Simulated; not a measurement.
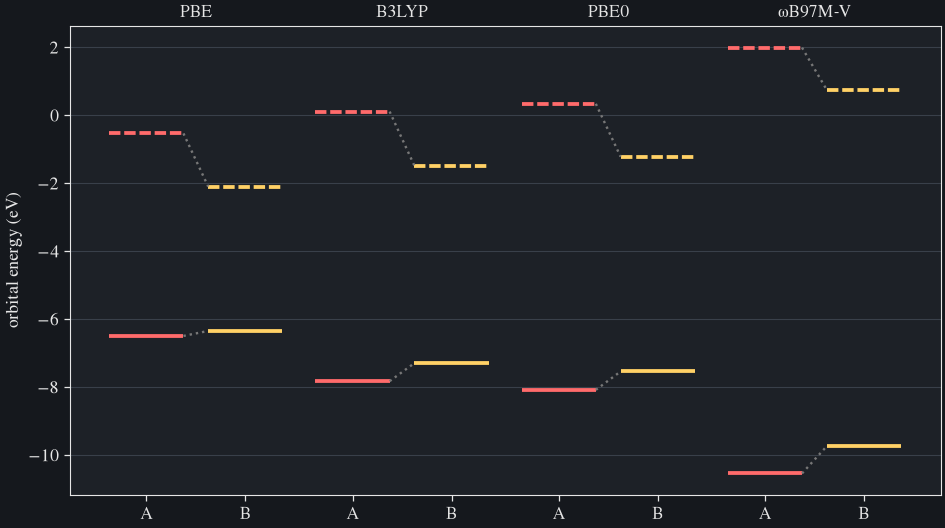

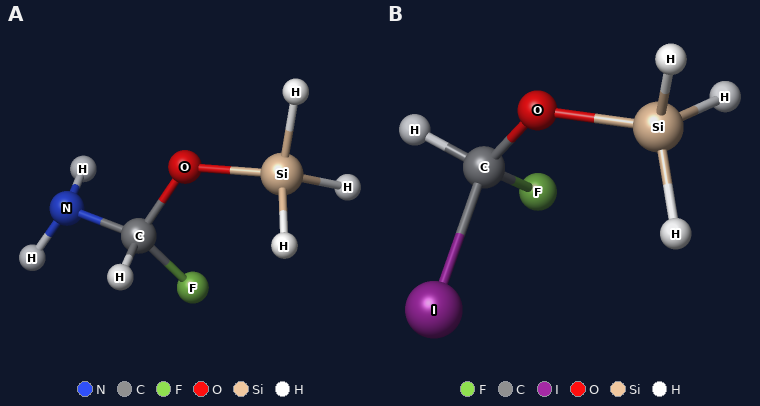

One change: A, CH₆FNOSi (SMILES N[C@@H](F)O[SiH3]), becomes B, CH₄FIOSi (SMILES F[C@@H](I)O[SiH3]). NH₂ on C is replaced by I. HOMO (solid) and LUMO (dashed) computed in def2-TZVPP at PBE0-D4/def2-TZVP geometries, both minima by their frequencies, gas phase. Empty levels above zero depend strongly on the basis.

**What does the change do to HOMO and LUMO?**

PBE: the HOMO rises by 0.15 eV, the LUMO falls by 1.57 eV, and the separation goes from 5.96 to 4.25 eV. B3LYP: the HOMO rises by 0.53 eV, the LUMO falls by 1.59 eV, and the separation goes from 7.93 to 5.81 eV. PBE0: the HOMO rises by 0.54 eV, the LUMO falls by 1.56 eV, and the separation goes from 8.42 to 6.32 eV. ωB97M-V: the HOMO rises by 0.80 eV, the LUMO falls by 1.24 eV, and the separation goes from 12.53 to 10.49 eV.

**Do the functionals agree on the effect?**

They agree on the direction for both levels; the HOMO shift lies between 0.15 and 0.80 eV and the LUMO shift between −1.59 and −1.24 eV, while the separations themselves differ by up to 6.6 eV between functionals.

Note: core potentials past krypton; spin-orbit coupling is left out, and with I it can shift these values; one conformer of each flexible molecule.
